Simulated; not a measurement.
## PdPtS2 (built on the sites of a database entry of PtS): heat capacity C_V against temperature, fitted and tested on a withheld row

System: PdPtS2 (built on the sites of a database entry of PtS), 1 Pt, 1 Pd and 2 S in the cell, space group Pmmm. Cell as run: a = 3.466, b = 3.482, c = 6.084 Å, angles 90.0, 90.0, 90.0°, 4 atoms. From the study “PdPtS2 (built on the sites of a database entry of PtS): from the cell to its phonons”.

Method: DFT PBEsol, scalar-relativistic, plane waves, PAW. Settings shared by all rows: cutoff 420 eV, 12×12×8 k-mesh, 2×2×2 q-mesh, Methfessel-Paxton occupations, smearing width 0.2 eV. The program's warnings: eigensolver not converged, field response mesh resolution and phonon interpolation lacks quadrupole term. The q mesh stands for a supercell only 6.9 Å across, so branches between the solved wavevectors are rough. Spin-orbit coupling is left out, which can matter for the heavy elements here. A phonon run warned that its eigensolver left some bands unconverged in a pass. The starting cell was built on a prototype and not taken from a measurement, so the phase need not exist. These are harmonic frequencies at zero temperature: anharmonic shifts, linewidths and thermal expansion are left out.

Harmonic thermodynamic functions per atom, from the density of states. Interpolated from a 2×2×2 q mesh, rough between the solved points.

Computed values, one withheld:

```tsv
temperature (K)	heat capacity C_V (J/mol-atom/K)
0	0.00
50	5.62
100	11.45
200	18.73
300	21.70
400	23.00
500	?
600	24.04
700	24.27
800	24.43
900	24.53
1000	24.61
```

Q: What heat capacity C_V should the row at temperature = 500 K hold? Fit a suitable law to the other rows.

**Law.** At high temperature the harmonic heat capacity approaches 3R as C_V = 3R (1 − Θ²/20T² + b/T⁴), a parabola in 1/T², with Θ the second-moment Debye temperature. Only rows above 0.85 × 3R are used. In symbols, C_V = c0 + c1 w + c2 w², w = 10⁴/T², with heat capacity C_V in J/mol-atom/K.

**Fit.** Least squares on 7 rows gives c0 = 24.9397, c1 = -33.4674 and c2 = 38.8004.

```tsv
temperature (K)	w	computed	fit	computed − fit
300	0.11111	21.70	21.700	0.000
400	0.0625	23.00	23.000	0.000
600	0.027778	24.04	24.040	0.000
700	0.020408	24.27	24.273	-0.003
800	0.015625	24.43	24.426	0.004
900	0.012346	24.53	24.532	-0.002
1000	0.01	24.61	24.609	0.001
```

The intercept, 24.94, stands against 3R = 24.94 J/(mol K). From the linear term, Θ = √(−20 × 10⁴ c1 / c0) = 518 K.

**Prediction.** At temperature = 500 K, w = 0.04, so the law predicts 23.663 J/mol-atom/K. The computed value is 23.66 J/mol-atom/K, within one unit of its last digit of the prediction. The row lies between fitted rows, so this is an interpolation. The miss is of the size of the rounding of the printed values.

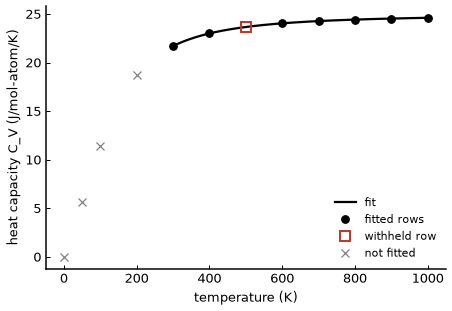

The rows, the fitted law and the withheld row.

Measured cost: 8.4 min on 8 threads of Arm Neoverse V2, shared host (DFPT phonons, PBEsol, PdPtS2, 4 atoms, k-mesh 12×12×8, cutoff 420 eV, q-mesh 2×2×2).

[Logs are printed without paths, hosts, clocks, repeated set-up lines and the standing remarks that a program may print on its own settings, such as how far it seeks lower states.]

[Hosts, paths, dates, database ids (printed as entryN), source tags and the programs' standing remarks are cut or masked in the printed files.]
